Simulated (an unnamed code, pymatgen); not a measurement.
# HAuS2: calculated diffraction lines

Space group C2/m (no. 12), a = 9.5037 Å, b = 3.5450 Å, c = 5.1988 Å, β = 96.24°.

| site | atom | x | y | z |
| --- | --- | --- | --- | --- |
| 2b | Au | 0 | 1/2 | 0 |
| 4i | S | 0.1021 | 0 | 0.2601 |
| 2c | H | 0 | 0 | 1/2 |

The structure is made up (other elements in a known structure type) and was relaxed with DFT (PBE) in that symmetry; it need not be stable.

Q: Which lines appear with X-rays of λ = 0.2066 Å between 0° and 7°, and how strong are they (all lines; no thermal factor)?

```
2θ (°)   d (Å)      I     hkl
 2.291  5.1680   90.9     001
 2.506  4.7237  100.0     200
 3.206  3.6923   81.4  2 0 -1
 3.567  3.3190   36.2     110
 3.575  3.3120   15.0     201
 4.165  2.8425   33.7  1 1 -1
 4.313  2.7454   69.0     111
 4.582  2.5840    9.1     002
 4.978  2.3785   12.3  2 0 -2
 5.013  2.3619    8.5     400
 5.029  2.3543   38.3     310
 5.281  2.2423   19.4  4 0 -1
 5.355  2.2114   13.0  3 1 -1
 5.457  2.1698   11.6     202
 5.694  2.0797   38.2     311
 5.700  2.0778   36.6  1 1 -2
 5.735  2.0650    7.9     401
 5.915  2.0022   30.7     112
 6.415  1.8461   12.8  4 0 -2
 6.524  1.8153   13.6  3 1 -2
 6.682  1.7725   12.8     020
 6.876  1.7227    7.6     003
```

The strongest lines are 200 at 2.51°, 001 at 2.29° and 2 0 -1 at 3.21°. Calculated with pymatgen: kinematic powder X-ray diffraction, neutral independent atoms without anomalous dispersion, Lorentz-polarisation factor of an unpolarised beam without monochromator.

Intensity goes as |F|² × multiplicity × Lorentz-polarisation factor, with F = Σ f exp(−B s²) × Σ exp 2πi(hx + ky + lz) over the elements, s = sin θ/λ (f in electrons):

| hkl | s (Å⁻¹) | Au: f·T × phase sum | S: f·T × phase sum | H: f·T × phase sum | abs F | m | LP | I |
| --- | --- | --- | --- | --- | --- | --- | --- | --- |
| 200 | 0.106 | 74.72 × (2.00) | 13.99 × (1.13) | 0.79 × (2.00) | 166.9 | 2 | 4179.6 | 100.0 |
| 111 | 0.182 | 68.78 × (-2.00) | 11.61 × (-2.59) | 0.54 × (-2.00) | 168.7 | 4 | 1409.5 | 69.0 |
| 310 | 0.212 | 66.31 × (-2.00) | 10.80 × (-1.39) | 0.45 × (2.00) | 146.7 | 4 | 1036.1 | 38.3 |

For 200, |F| is 81 % of what all atoms in phase would give; for 310 it is 83 %.

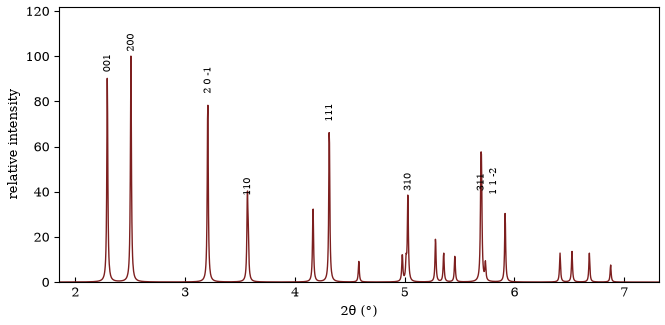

The lines, drawn with a common width; the strongest carry their indices.

Predict the lines for neutrons of λ = 1.594 Å, 5° to 65° (the 25 strongest lines), with isotropic B of 0.26 Å² (Au), 0.38 Å² (S) and 0.76 Å² (H).

```
2θ (°)   d (Å)      I     hkl
17.743  5.1680   84.5     001
19.427  4.7237   17.9     200
24.931  3.6923  100.0  2 0 -1
27.789  3.3190   26.8     110
27.849  3.3120    9.7     201
33.752  2.7454   23.5     111
39.574  2.3543   52.6     310
41.641  2.2423   29.3  4 0 -1
45.068  2.0797   19.9     311
45.112  2.0778   61.8  1 1 -2
45.407  2.0650    8.4     401
46.914  2.0022   51.6     112
51.152  1.8461    6.6  4 0 -2
52.086  1.8153   18.2  3 1 -2
53.443  1.7725    8.2     020
55.117  1.7227   12.6     003
56.766  1.6766   18.7     021
56.866  1.6739   11.7     312
57.108  1.6674   44.5     510
57.405  1.6595    5.0     220
57.538  1.6560    6.5     402
59.838  1.5979   39.5  2 2 -1
61.248  1.5646   19.8     203
61.327  1.5628    4.5     221
61.735  1.5534    5.9  1 1 -3
```

The strongest lines are 2 0 -1 at 24.93°, 001 at 17.74° and 1 1 -2 at 45.11°. These are simulated lines (pymatgen; kinematic powder neutron diffraction, constant wavelength, bound coherent scattering lengths of natural elements, Lorentz factor 1/(sin² θ cos θ), nuclear scattering alone).

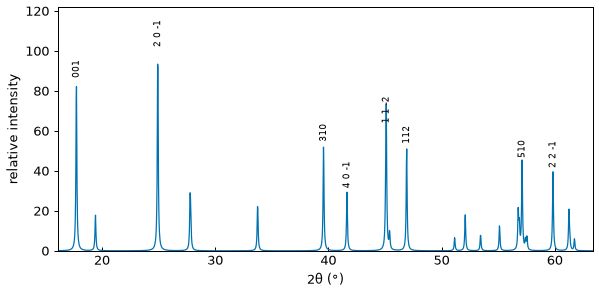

The lines, drawn with a common width; the strongest carry their indices.

Scattering powers: Au Z = 79, b = 7.63 fm, S Z = 16, b = 2.847 fm and H Z = 1, b = -3.739 fm. H scatters neutrons with a negative length.

Natural hydrogen adds a large incoherent background, which is why such samples are usually deuterated.

Measured cost of the runs behind these results (HAuS2), all on 4 threads of Intel Xeon Platinum 8559C (Emerald Rapids), shared host:

| program | run | level | atoms | k-mesh | cutoff | wall time |
| --- | --- | --- | --- | --- | --- | --- |
| pymatgen | X-ray powder pattern | – | – | – | – | 1.1 s |
| pymatgen | neutron powder pattern | – | – | – | – | 1.1 s |
| unnamed code | cell relaxation | PBE | 4 | 8×8×5 | 420 eV | 20 s |

[Logs are printed without paths, hosts, clocks, repeated set-up lines and the standing remarks that a program may print on its own settings, such as how far it seeks lower states.]

[A formula made up here can match a known compound.]
